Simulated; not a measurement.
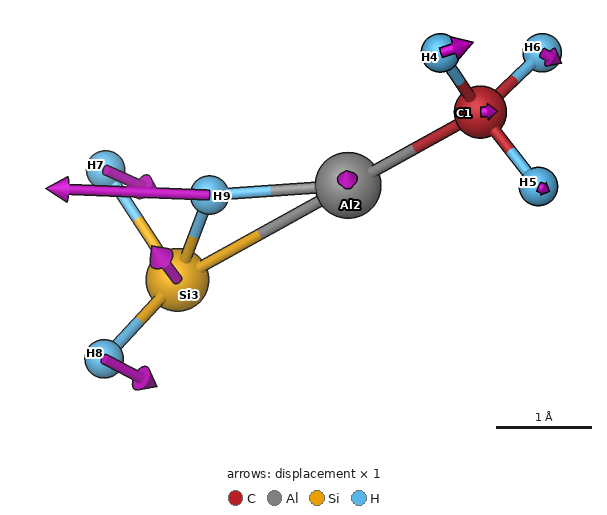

This is a relaxation of CH₆AlSi (charge +1). The starting structure is drawn; purple arrows show the displacements, at their true length. The two geometries are superimposed by the best rigid fit.

A ball-and-stick model, seen from a free direction.

Computed with RKS PBE-D4/def2-SVP. Set-up: force threshold 0.03 eV/Å; at most 250 steps.

Q: What did the optimiser do to the structure, and how much energy did it gain?

A: The atom that moves furthest after the best rigid fit is H9 (1.76 Å). By element the largest moves are H 1.76 Å, Si 0.63 Å, Al 0.26 Å, C 0.19 Å. Near-neighbour distances that change, for instance: Al2–H9 1.520 → 3.199 Å, Si3–H9 1.341 → 1.499 Å, Si3–H7 1.480 → 1.499 Å, C1–H4 1.095 → 1.112 Å. Bonds break: Al2–H9 (1.52 → 3.20 Å). Among the angles between lasting bonds that change: Al2–Si3–H9 32.9° → 104.8°, H7–Si3–H9 82.0° → 113.7°, H8–Si3–H9 93.1° → 113.7°. After 13 accepted moves (15 points after the start) the energy has fallen by 2.594 eV. Largest force component: 6.1 eV/Å at the start, 0.013 eV/Å at the end. The line search rejected the trial steps at points 12, 14 of the run, counted from 0. The forces were under the threshold at step 11 (counted from 0), but the run went on from there. Cost: 20 s on 2 threads of Arm Neoverse V2, on a shared host.
